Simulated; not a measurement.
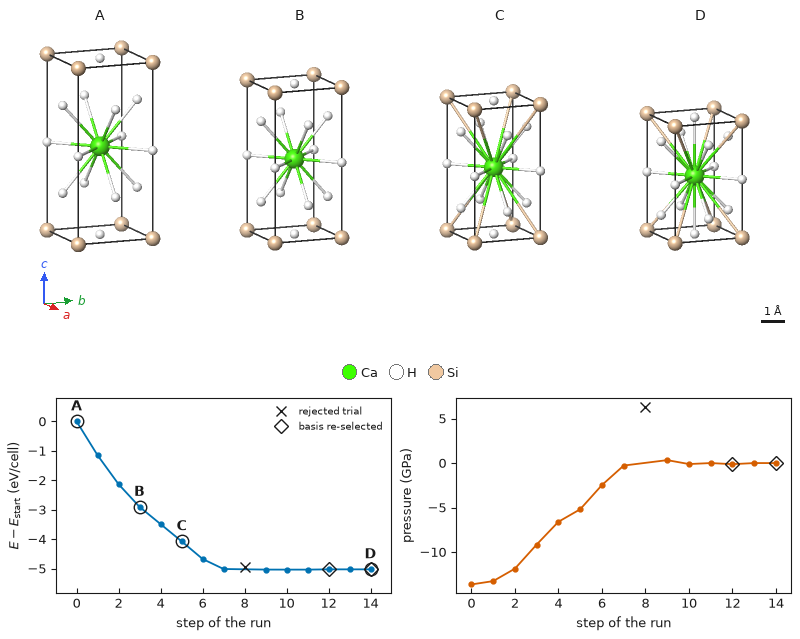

Frames of a relaxation of solid CaSiH₆ (built on the TaNbAl6-123 type type), marked on the history of the run. A ball-and-stick model of the cell of the calculation, seen slightly off an axis.

These are results of an electronic-structure code, DFT, PBEsol, plane waves, PAW, not measurements. Settings: plane-wave cutoff 420 eV; k-point mesh 6 × 6 × 4; occupations fermi dirac; smearing width 0.03 eV; no spin polarisation; cell and atoms relaxed; force threshold 0.01 eV/Å; at most 120 steps.

Q: What happens along the run?

A: The largest moves relative to the cell, 0.35 Å, are those of H atoms. Ca and Si stay in place. The drawn cell changes as follows: a = b 3.601 → 3.237 Å (−10.1 %), c 8.017 → 5.310 Å (−33.8 %); the volume changes by −46.5 %. Some distances before and after: Ca–H 4.009 → 2.655 Å, Ca–Si 4.749 → 3.505 Å, H–Si 2.701 → 1.892 Å, Ca–Ca 3.601 → 3.237 Å. The space group stays P4/mmm (No. 123). After 11 accepted moves (14 points after the start) the energy has fallen by 5.025 eV per cell of the calculation. The largest force component goes from 0.25 to under 0.0001 eV/Å. Pressure: −13.64 GPa at the start and 0.00 GPa at the end. The line search rejected the trial step at point 8 of the run, counted from 0. The SCF was repeated twice at an unchanged geometry on a basis and grid sized afresh for the cell, which shifted the energy by 9.2 meV per cell of the calculation at most. Energy changes below include the shifts from bases selected anew. From step 0 to 3: H atoms move most (0.13 Å), volume −31.6 %, energy −2.904 eV per cell of the calculation. From step 3 to 5: H atoms move most (0.11 Å), volume −13.9 %, energy −1.168 eV per cell of the calculation. From step 5 to 14: H atoms move most (0.15 Å), volume −9.2 %, energy −0.953 eV per cell of the calculation.

Timing: the PBEsol relaxation behind this (8 atoms in its input) took 29 s on 4 threads of Intel Xeon at 2.5 GHz (Skylake/Cascade Lake), with a peak memory of 0.45 GiB. The command was `dft run input.yaml --threads 4 --pin off --max-ram 4608MiB --backend cpu --events-out ev --progress --plain --runs-dir out`. The host was shared with other jobs. The program was a development build.
